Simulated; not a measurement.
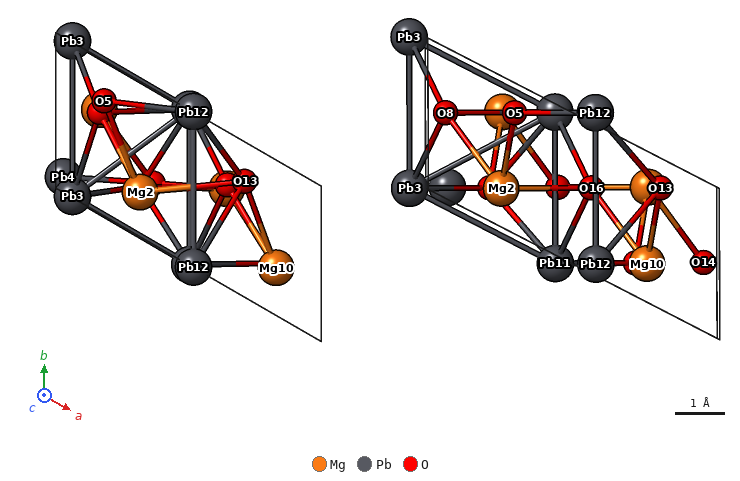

Two geometries of solid MgPbO2 (built on the KCrO2-194 type type), drawn at one scale. One is the start of a relaxation, the other its converged end. Style: ball-and-stick. Shown: the cell of the calculation, along the c axis.

The calculation used DFT, PBEsol, plane waves, PAW. Set-up: plane-wave cutoff 420 eV; k-point mesh 6 × 6 × 2; occupations fermi dirac; smearing width 0.05 eV; no spin polarisation; cell and atoms relaxed; force threshold 0.01 eV/Å; at most 120 steps.

Which of the two is the end point?

Answer. The right one is the relaxed one. Case: shaken. A Pb atom moves most relative to the cell: 0.78 Å roughly along [−2 −1 0]. Largest moves by element: Pb 0.78 Å, O 0.74 Å, Mg 0.72 Å. The drawn cell changes as follows: a 6.389 → 6.832 Å (+6.9 %), b 3.238 → 3.153 Å (−2.6 %), c 11.749 → 11.551 Å (−1.7 %), α 89.7° → 90.0°, β 90.6° → 90.0°, γ 120.0° → 117.5°; the volume changes by +4.9 %. Among the contacts that change: Mg–O 2.198 → 3.583 Å, Mg–O 2.236 → 3.583 Å, Mg–O 2.325 → 3.583 Å, Mg–O 2.432 → 3.583 Å. Near contacts open: Mg–O (2.20 → 3.58 Å), Mg–O (2.24 → 3.58 Å), Mg–O (2.32 → 3.58 Å), Mg–O (2.43 → 3.58 Å). Among the angles between lasting bonds that change: O–Mg–O 136.4° → 100.0°, Mg–O–Pb 88.7° → 122.9°, O–Mg–O 133.8° → 100.0°. The space group (tolerance 0.01 Å) goes from P1 (No. 1) to Cmc2_1 (No. 36). After 13 accepted moves (16 points after the start) the energy has fallen by 241 meV per atom. Largest force component: 3.6 eV/Å at the start, 0.0015 eV/Å at the end. The pressure goes from 7.87 to −0.01 GPa. The SCF was repeated 3 times at an unchanged geometry on a basis and grid sized afresh for the cell, which shifted the energy by 4.8 meV per atom at most.

Cost: the PBEsol relaxation behind this (16 atoms in its input) took 99 s of wall time on one NVIDIA H100 GPU, with 2 threads of AMD EPYC 7R13 (Zen 3). The host was shared, and the program was a development build.
